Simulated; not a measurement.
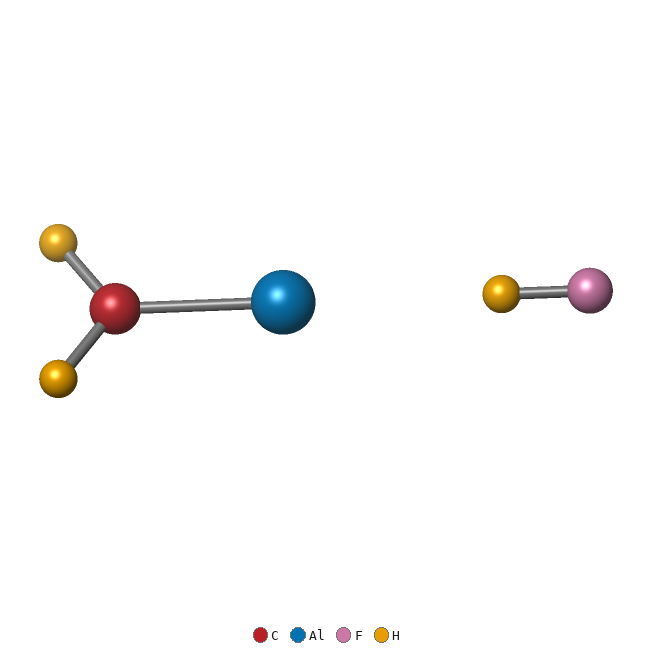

The species has charge −1 and is a spin singlet. The computed structure is the end point of a PBE0-D4/def2-TZVPD optimisation. No frequency run is at hand to confirm it as a minimum. Level of theory: RHF-CCSD(T), frozen core/def2-TZVPPD.

What is the T1 diagnostic?

Answer. 0.014.

Run time: the CCSD(T)/def2-TZVPPD run behind this (6 atoms in its input) took 20 s of wall time on 2 threads of Arm Neoverse V2. The host was shared, and the program was a development build.
